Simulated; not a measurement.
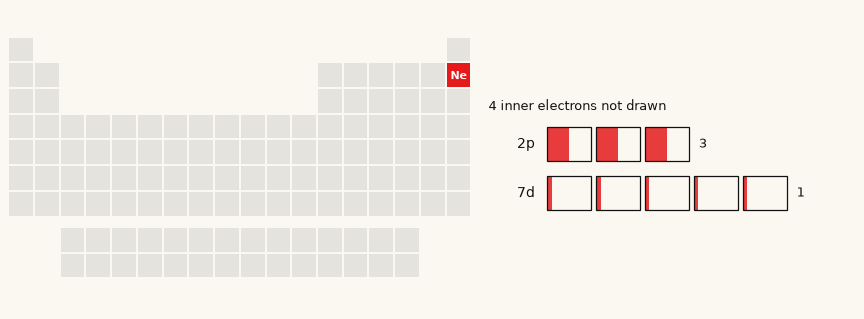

Fig. 1: Left, the place of neon in the periodic table; right, the outer shells as the input fills them: a box for each of the 2l + 1 orbitals, shaded by the share of the shell that is filled, with the electron count at the right.

**Run report: Ne²⁺, atomic calculation**

- system: Ne²⁺, configuration [He] 2s2 2p3 7d1.
- method: Dirac Kohn-Sham, BLYP, spin-unpolarised, spherical densities, finite nucleus (a radial solver)

The input:
```
Z 10
configuration [He] 2s2 2p3 7d1
relativity Dirac
functional b88,lyp
spin unpolarised
j_filling energy
nucleus finite rms 3.0055 fm
c 137.035999084
```

Energies in input and log are in hartree, lengths in bohr (the nuclear radius in fm).

Log:
```
1s1/2   1   2.0000         -33.57373312
2s1/2   1   2.0000          -3.72477818
2p1/2   1   2.0000          -2.89768722
2p3/2   1   1.0000          -2.89196186
7d3/2   1   1.0000          -0.09200945
7d5/2   1   0.0000          -0.10491270
Etot -124.33584163061475
Ekin 124.44253523801947
Encl -282.18539075323343
Eh 43.88661650491433
Exc -10.479602620315124
err 0.0013329951526802985
it 170
```

Outcome:

```
                   quantity                      value
                    outcome              not converged
               total energy        −124.335842 hartree
             kinetic energy         124.442535 hartree
    electron–nucleus energy        −282.185391 hartree
             Hartree energy          43.886617 hartree
exchange–correlation energy         −10.479603 hartree
             SCF iterations                        170
                   hardware  1 CPU thread, shared host
```

Diagnosis:

The run did not meet its convergence test in 170 iterations, so its last values are not results. This is an excited configuration.

Run time: the run behind this lasted 0.38 s of wall time on one thread (processor not recorded).
